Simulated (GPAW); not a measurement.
# Eigenchannels: one Zr atom in a Na chain

The transmission of one Zr atom in a Na chain is taken apart here into eigenchannels, independent ways through the junction (PBE in GPAW, DZP basis). They are numbered by size at each energy, so that one number can stand for different waves at different energies. The atoms stand where they were built, without relaxation. Both spins are treated alike.

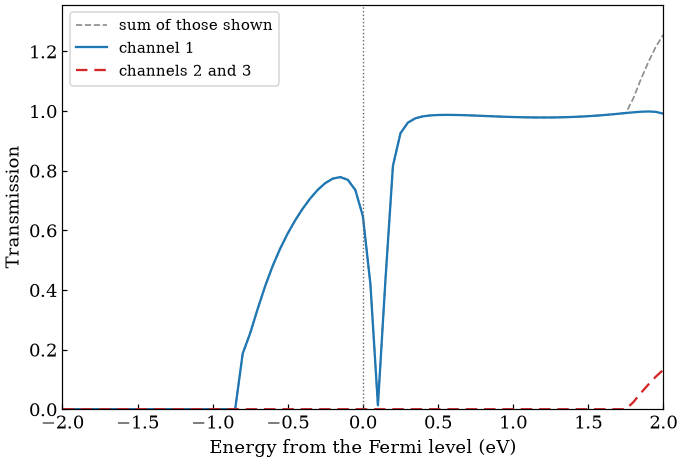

At the Fermi level channel 1, channel 2 and channel 3 pass 0.65, 0.00 and 0.00 of an electron wave for each spin; at low temperature practically all the current takes one of them. The leads are straight, evenly spaced chains, which a free chain of such atoms needn't be.

Values given without a source come from calculations.

Run time: 91 s on 2 threads of Arm Neoverse V2, shared host (GPAW, transmission, PBE, LCAO, Na12Zr, 13 atoms, k-mesh 1×1×2, basis dzp, transverse mesh 1×1).
